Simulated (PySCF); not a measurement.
**NMR shielding calculation, with input and output: C$_{7}$H$_{13}$FSi**

C$_{7}$H$_{13}$FSi, SMILES C=C(C)[C@@H]1C[SiH2][C@@H]1CF, computed with GIAO PBE0/pcSseg-1 NMR shielding, non-relativistic, gas phase (PySCF 2.14.0).

The geometry comes from this level: GFN2-xTB. It belongs to a series of runs on one base structure; here: H on C replaced by CH2F. Figures and captions count atoms from 1; the log counts them from 0 in places.

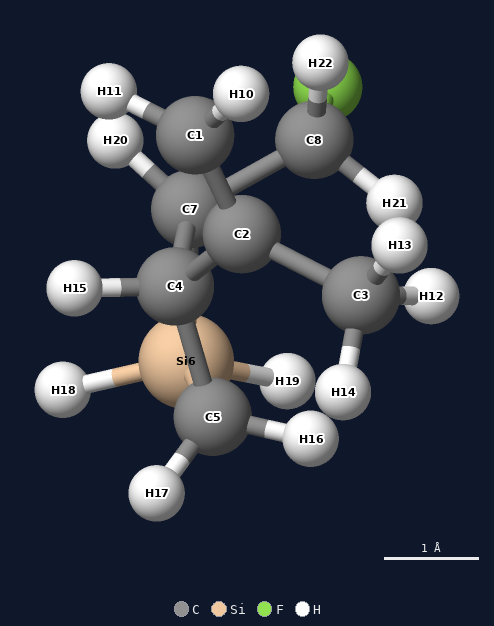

**Figure 1.** The input geometry (ball-and-stick view, seen at an oblique angle; atoms are numbered from 1 in the order of the input). Bond lengths as drawn: C–C 1.33 to 1.56 Å, C–F 1.38 Å, C–H 1.08 to 1.10 Å, C–Si 1.91 to 1.92 Å and H–Si 1.46 Å.

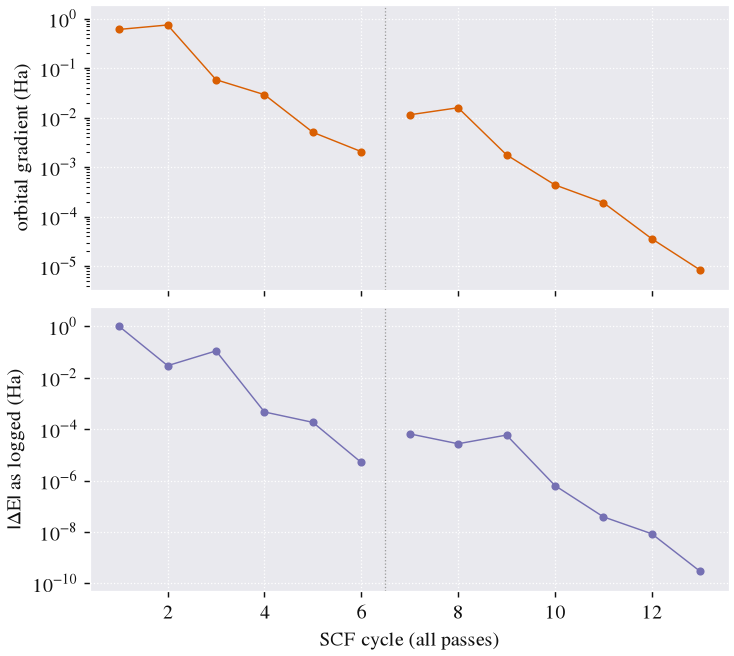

**Figure 2.** Convergence of the self-consistent field: orbital gradient and size of the energy change against the SCF cycle. The dotted line marks the change from a coarse to the final integration grid. The first 6 cycles use a coarse grid, the final grid takes over at cycle 7, and the field converges after 13 cycles in all.

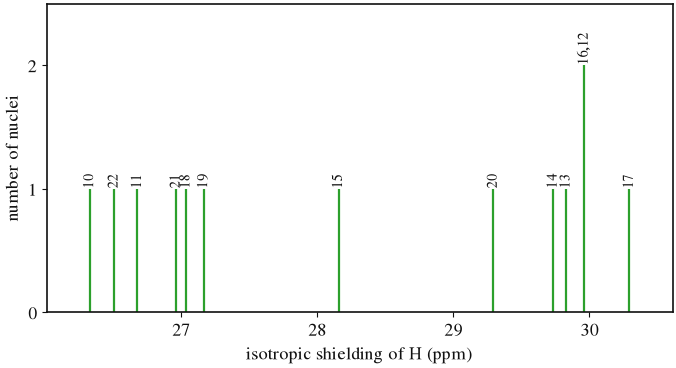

**Figure 3.** Isotropic shieldings of the hydrogen nuclei in this fixed geometry, labelled by atom number; shielding grows to the right, so chemical shift grows to the left. The least shielded is H10 (26.3 ppm), the most shielded H17 (30.3 ppm).

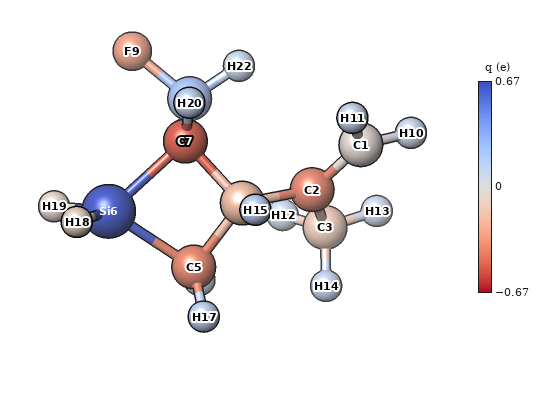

**Figure 4.** Mulliken charges, as the colour of each atom (ball-and-stick view, seen at a tilt; atoms are numbered from 1 in the order of the input). By element: C −0.52 to +0.27, Si +0.64, F −0.35 and H −0.07 to +0.14 e.

The input and output of the run follow.

## Input
```
{"job": {"kind": "nmr", "xc": "PBE0", "basis": "pcSseg-1"}, "charge": 0, "multiplicity": 1}
C     -2.146539    -0.742268     0.920940
C     -1.399322    -0.087801     0.043094
C     -1.759661    -0.055447    -1.411105
C     -0.160983     0.635466     0.504843
C      0.528209     1.637028    -0.446848
Si     2.250485     1.100525     0.192580
C      1.063407    -0.273427     0.821756
C      1.105139    -1.538308    -0.011819
F      2.294804    -2.201800     0.199696
H     -3.027533    -1.287962     0.628134
H     -1.905219    -0.759808     1.970681
H     -0.954141    -0.454020    -2.025995
H     -2.653791    -0.646424    -1.591866
H     -1.953658     0.968592    -1.728579
H     -0.412075     1.161706     1.430235
H      0.376318     1.382819    -1.492988
H      0.199424     2.664988    -0.312567
H      2.809139     1.926264     1.261354
H      3.252790     0.716797    -0.795894
H      1.112893    -0.565255     1.871696
H      1.064896    -1.323922    -1.084151
H      0.305005    -2.238358     0.254385
```

The first line tells a small driver script what to run in PySCF; the rest is the geometry in Å.

Launched with:
```bash
OMP_NUM_THREADS=1 python <driver script> task.json out
```

## What the program printed
```
coarse grid: 18376 points
cycle   1  E = -663.1024743792  dE =  9.955e-01  |g| = 6.085e-01  |ddm| = 4.185e+00
cycle   2  E = -663.0730114671  dE =  2.946e-02  |g| = 7.477e-01  |ddm| = 1.142e+00
cycle   3  E = -663.1835058142  dE = -1.105e-01  |g| = 5.862e-02  |ddm| = 6.466e-01
cycle   4  E = -663.1839713660  dE = -4.656e-04  |g| = 2.924e-02  |ddm| = 6.478e-02
cycle   5  E = -663.1841551548  dE = -1.838e-04  |g| = 5.076e-03  |ddm| = 3.167e-02
cycle   6  E = -663.1841602161  dE = -5.061e-06  |g| = 2.066e-03  |ddm| = 7.429e-03
final grid: 171824 points
cycle   7  E = -663.2465826556  dE = -6.554e-05  |g| = 1.146e-02  |ddm| = 4.724e-02
cycle   8  E = -663.2465556438  dE =  2.701e-05  |g| = 1.591e-02  |ddm| = 2.626e-02
cycle   9  E = -663.2466144550  dE = -5.881e-05  |g| = 1.779e-03  |ddm| = 1.617e-02
cycle  10  E = -663.2466150952  dE = -6.402e-07  |g| = 4.389e-04  |ddm| = 1.844e-03
cycle  11  E = -663.2466151340  dE = -3.878e-08  |g| = 1.924e-04  |ddm| = 4.588e-04
cycle  12  E = -663.2466151425  dE = -8.504e-09  |g| = 3.585e-05  |ddm| = 1.921e-04
cycle  13  E = -663.2466151428  dE = -2.924e-10  |g| = 8.370e-06  |ddm| = 5.502e-05
converged SCF energy = -663.2466151428

GIAO shielding tensors (ppm)
atom      isotropic    diamagn.    paramagn.     s11        s22        s33       span
  0 C       67.767     253.060    -185.293    -40.937     97.025    147.212    188.149
  1 C       32.011     260.111    -228.100    -91.431     31.708    155.756    247.188
  2 C      160.955     246.779     -85.825    149.987    152.900    179.977     29.991
  3 C      147.261     251.321    -104.060    130.407    148.218    163.159     32.752
  4 C      174.477     251.819     -77.342    153.430    170.718    199.283     45.853
  5 Si     391.539     880.990    -489.451    349.988    402.299    422.330     72.342
  6 C      148.850     253.115    -104.265    129.685    138.320    178.544     48.860
  7 C      101.769     244.956    -143.187     59.672     81.479    164.156    104.484
  8 F      424.927     470.382     -45.454    399.526    415.387    459.870     60.344
  9 H       26.327      31.105      -4.778     23.215     25.129     30.637      7.423
 10 H       26.678      33.010      -6.332     22.940     25.005     32.090      9.150
 11 H       29.969      30.859      -0.891     25.948     30.214     33.743      7.795
 12 H       29.829      29.524       0.305     26.064     28.193     35.230      9.165
 13 H       29.734      29.343       0.392     25.335     28.746     35.122      9.787
 14 H       28.156      34.998      -6.842     24.720     27.790     31.959      7.239
 15 H       29.953      32.388      -2.435     26.389     29.474     33.995      7.605
 16 H       30.294      30.973      -0.679     26.432     26.766     37.684     11.252
 17 H       27.035      30.023      -2.988     24.218     24.748     32.138      7.920
 18 H       27.164      29.394      -2.229     24.144     24.813     32.536      8.392
 19 H       29.294      33.323      -4.029     26.120     27.884     33.877      7.757
 20 H       26.962      31.334      -4.371     22.213     27.605     31.069      8.855
 21 H       26.506      30.621      -4.115     21.635     27.515     30.369      8.734
```

## Key numbers

| quantity | value |
| --- | --- |
| outcome | converged |
| total energy | −663.246615 hartree |
| HOMO | −7.11 eV |
| LUMO | 0.02 eV |
| dipole moment | 1.96 D |
| isotropic shielding, C | 32.0 to 174.5 ppm |
| isotropic shielding, Si | 391.5 ppm |
| isotropic shielding, F | 424.9 ppm |
| isotropic shielding, H | 26.3 to 30.3 ppm |
| hardware | 1 CPU thread, shared host |
| wall time | 2.1 min |
| peak memory | 1.1 GiB |

Hardware: one thread of Intel Xeon at 2.5 GHz. The machine was shared with other jobs.
